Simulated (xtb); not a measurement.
## Frequency calculation, with input and output: C$_{3}$H$_{6}$OSi (part 2 of 2)

Continued. System: C$_{3}$H$_{6}$OSi. Method: GFN2-xTB (xtb 6.7.1 later snapshot). The geometry was optimised with GFN2-xTB.

Geometry of the input (Å):
```
C  -1.5955  -1.4378  1.5072
C  -0.5419  -0.7515  0.7859
C  0.3542  -0.2025  0.2107
O  1.3291  0.3808  -0.4024
Si 1.4658  1.5021  -1.5741
H  -1.2905  -1.6152  2.5382
H  -1.8115  -2.3957  1.0346
H  -2.5023  -0.8333  1.5077
H  0.8410  2.7587  -1.1586
H  2.9180  1.5594  -1.6404
H  0.8336  1.0350  -2.8088
```

## What the program printed, continued
```
 ---------------------------------------------------------------------------
     #   Z sym  total        # sym  WBO       # sym  WBO       # sym  WBO
 ---------------------------------------------------------------------------
     1   6      3.996 --     2      1.063     8      0.967     7      0.967
                             6      0.967
     2   6      3.969 --     3      2.678     1      1.063     4      0.134
     3   6      3.918 --     2      2.678     4      1.141
     4   8      2.455 --     3      1.141     5      1.078     2      0.134
     5  14      3.846 --     4      1.078    10      0.894    11      0.894
                             9      0.894
     6   1      0.996 --     1      0.967
     7   1      0.995 --     1      0.967
     8   1      0.995 --     1      0.967
     9   1      0.991 --     5      0.894
    10   1      0.992 --     5      0.894
    11   1      0.991 --     5      0.894
 ---------------------------------------------------------------------------
Refinement of some symmetry elements was terminated before convergence was reached.
Some symmetry elements may remain unidentified.
Molecule has no symmetry elements
It seems to be the C1 point group

Topologies differ in total number of bonds
Writing topology from bond orders to xtbtopo.mol

molecular dipole:
                 x           y           z       tot (Debye)
 q only:       -0.267       0.127      -0.131
   full:       -0.320       0.068      -0.069       0.850
molecular quadrupole (traceless):
                xx          xy          yy          xz          yz          zz
 q only:       -0.990       2.537       0.361      -2.657      -2.792       0.629
  q+dip:        0.230       2.450      -0.203      -2.566      -1.730      -0.027
   full:       -0.662       2.403       0.226      -2.516      -2.120       0.436

           -------------------------------------------------
          |               Frequency Printout                |
           -------------------------------------------------
 projected vibrational frequencies (cm⁻¹)
eigval :       -0.00    -0.00    -0.00     0.00     0.00     0.00
eigval :       -4.52    97.13   100.44   204.54   208.94   316.62
eigval :      348.08   587.77   590.44   665.39   748.60   801.76
eigval :      831.40   941.92  1034.51  1035.47  1318.02  1397.58
eigval :     1461.92  1462.37  2243.74  2272.42  2344.29  2461.50
eigval :     2997.31  2998.43  3007.78
 reduced masses (amu)
    1:      3.00    2:      6.97    3:      5.79    4:      3.89    5:      4.66    6:      4.02
    7:      1.11    8:      4.38    9:      1.35   10:      4.04   11:      4.06   12:      8.73
   13:      8.35   14:      1.14   15:      2.10   16:      1.86   17:      1.06   18:      1.07
   19:      1.09   20:      6.75   21:      1.32   22:      1.32   23:      4.51   24:      1.44
   25:      1.05   26:      1.05   27:      1.05   28:      1.03   29:      1.04   30:     11.67
   31:      1.09   32:      1.09   33:      1.03
 IR intensities (km·mol⁻¹)
    1:      0.59    2:      0.03    3:      0.07    4:      0.22    5:      0.37    6:      0.26
    7:      0.28    8:      1.34    9:      0.33   10:      2.44   11:      2.44   12:      2.28
   13:      1.26   14:     66.68   15:     34.18   16:     94.51   17:    231.16   18:    232.31
   19:    379.60   20:    125.56   21:      8.83   22:      7.70   23:    446.74   24:     34.81
   25:      4.64   26:      4.70   27:    415.44   28:    203.87   29:    251.96   30:    127.24
   31:     27.78   32:     27.60   33:     32.92
 Raman intensities (Ä⁴*amu⁻¹)
    1:      0.00    2:      0.00    3:      0.00    4:      0.00    5:      0.00    6:      0.00
    7:      0.00    8:      0.00    9:      0.00   10:      0.00   11:      0.00   12:      0.00
   13:      0.00   14:      0.00   15:      0.00   16:      0.00   17:      0.00   18:      0.00
   19:      0.00   20:      0.00   21:      0.00   22:      0.00   23:      0.00   24:      0.00
   25:      0.00   26:      0.00   27:      0.00   28:      0.00   29:      0.00   30:      0.00
   31:      0.00   32:      0.00   33:      0.00
 output can be read by thermo (or use thermo option).
 writing <g98.out> molden fake output.
 recommended (thermochemical) frequency scaling factor: 1.0
           -------------------------------------------------
          |             Thermodynamic Functions             |
           -------------------------------------------------

c1  symmetry found (for desy threshold:  0.10E+00) used in thermo
 inverting freq            1   4.5158877155091366

          ...................................................
          :                      SETUP                      :
          :.................................................:
          :  # frequencies                          27      :
          :  # imaginary freq.                       0      :
          :  linear?                             false      :
          :  only rotor calc.                    false      :
          :  symmetry                               c1      :
          :  rotational number                       1      :
          :  scaling factor                  1.0000000      :
          :  rotor cutoff                   50.0000000 cm⁻¹ :
          :  imag. cutoff                  -20.0000000 cm⁻¹ :
          :.................................................:

    mode    ω/cm⁻¹     T·S(HO)/kcal·mol⁻¹    T·S(FR)/kcal·mol⁻¹   T·S(vib)
   ------------------------------------------------------------------------
       1      4.52    -2.85946 (  0.01%)    -1.76433 ( 99.99%)    -1.76440
       2     97.13    -1.04685 ( 93.44%)    -0.85963 (  6.56%)    -1.03457
       3    100.44    -1.02738 ( 94.21%)    -0.84972 (  5.79%)    -1.01710
       4    204.54    -0.62369 ( 99.64%)    -0.63912 (  0.36%)    -0.62374
       5    208.94    -0.61207 ( 99.67%)    -0.63281 (  0.33%)    -0.61213
   ------------------------------------------------------------------------

   temp. (K)  partition function   enthalpy   heat capacity  entropy
                                   cal/mol     cal/K/mol   cal/K/mol   J/K/mol
 298.15  VIB  0.164E+04             3208.914     18.203     21.730
         ROT  0.117E+06              888.727      2.981     26.165
         INT  0.192E+09             4097.642     21.184     47.895
         TR   0.245E+26             1481.212      4.968     39.274
         TOT                        5578.8542    26.1515    87.1689   364.7148

       T/K    H(0)-H(T)+PV         H(T)/Eh          T*S/Eh         G(T)/Eh
   ------------------------------------------------------------------------
    298.15    0.889047E-02    0.828919E-01    0.414168E-01    0.414751E-01
   ------------------------------------------------------------------------

         :::::::::::::::::::::::::::::::::::::::::::::::::::::
         ::                  THERMODYNAMIC                  ::
         :::::::::::::::::::::::::::::::::::::::::::::::::::::
         :: total free energy         -15.227097581430 Eh   ::
         ::.................................................::
         :: total energy              -15.268572691077 Eh   ::
         :: zero point energy           0.074001410855 Eh   ::
         :: G(RRHO) w/o ZPVE           -0.032526301208 Eh   ::
         :: G(RRHO) contrib.            0.041475109647 Eh   ::
         :::::::::::::::::::::::::::::::::::::::::::::::::::::

           -------------------------------------------------
          | TOTAL ENERGY              -15.268572691077 Eh   |
          | TOTAL ENTHALPY            -15.185680810145 Eh   |
          | TOTAL FREE ENERGY         -15.227097581430 Eh   |
          | GRADIENT NORM               0.000104801072 Eh/α |
          | HOMO-LUMO GAP               5.296760982107 eV   |
           -------------------------------------------------

------------------------------------------------------------------------
------------------------------------------------------------------------
 total:
 *  cpu-time:     0 d,  0 h,  0 min,  0.379 sec
 * ratio c/w:     1.000 speedup
 SCF:
 *  cpu-time:     0 d,  0 h,  0 min,  0.008 sec
 * ratio c/w:     1.000 speedup
 analytical hessian:
 *  cpu-time:     0 d,  0 h,  0 min,  0.360 sec
 * ratio c/w:     1.000 speedup
```

## File vibspectrum
```
$vibrational spectrum
#  mode     symmetry     wave number   IR intensity    selection rules
#                         cm**(-1)      (km*mol⁻¹)        IR
     1                      -0.00         0.00000          -
     2                      -0.00         0.00000          -
     3                      -0.00         0.00000          -
     4                       0.00         0.00000          -
     5                       0.00         0.00000          -
     6                       0.00         0.00000          -
     7        a             -4.52         0.27753         YES
     8        a             97.13         1.34420         YES
     9        a            100.44         0.32756         YES
    10        a            204.54         2.43596         YES
    11        a            208.94         2.44111         YES
    12        a            316.62         2.27792         YES
    13        a            348.08         1.26360         YES
    14        a            587.77        66.67913         YES
    15        a            590.44        34.18240         YES
    16        a            665.39        94.51379         YES
    17        a            748.60       231.15577         YES
    18        a            801.76       232.31235         YES
    19        a            831.40       379.60272         YES
    20        a            941.92       125.56005         YES
    21        a           1034.51         8.83334         YES
    22        a           1035.47         7.70308         YES
    23        a           1318.02       446.73976         YES
    24        a           1397.58        34.80841         YES
    25        a           1461.92         4.64154         YES
    26        a           1462.37         4.70403         YES
    27        a           2243.74       415.43886         YES
    28        a           2272.42       203.87243         YES
    29        a           2344.29       251.95840         YES
    30        a           2461.50       127.23848         YES
    31        a           2997.31        27.78267         YES
    32        a           2998.43        27.59900         YES
    33        a           3007.78        32.92125         YES
$end
```

## Standard error
```
normal termination of xtb
```

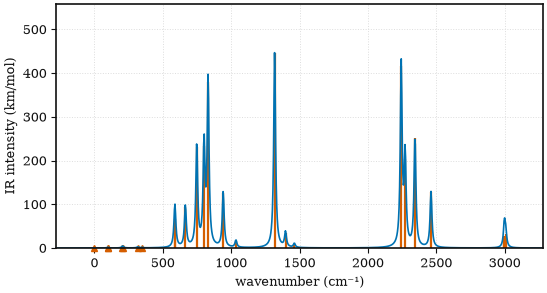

**Figure 1.** Harmonic infrared spectrum, unscaled: sticks (degenerate modes added up, dark ones marked on the axis) with a Lorentzian envelope of 16 cm⁻¹ full width, scaled to the tallest stick. 27 modes from 5i to 3008 cm⁻¹, none imaginary beyond the noise of the force constants (under 8i cm⁻¹). The strongest line is at 1318 cm⁻¹ (447 km/mol).

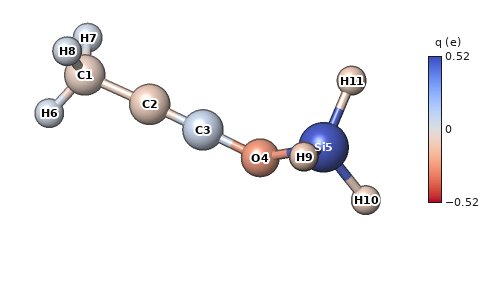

**Figure 2.** Mulliken charges, as the colour of each atom (ball-and-stick view, seen at a tilt; atoms are numbered from 1 in the order of the input). By element: C −0.10 to +0.08, O −0.28, Si +0.50 and H −0.09 to +0.05 e.

## Key numbers

- outcome: converged
- electrons treated: 28
- total energy: −15.268573 hartree
- dispersion energy: −0.005592 hartree
- basis functions: 32
- HOMO: −10.27 eV
- LUMO: −4.97 eV
- zero-point energy: 0.074001 hartree
- dipole moment: 0.85 D
- wavenumbers, lowest and highest: 5i and 3008 cm⁻¹
- peak memory: 0.072 GiB

## Notes

Settings noted for this run: method = gfn2-xtb; task = frequencies; x = {"symmetry_threshold": 0.1}; geo = {"prev": "A"}.
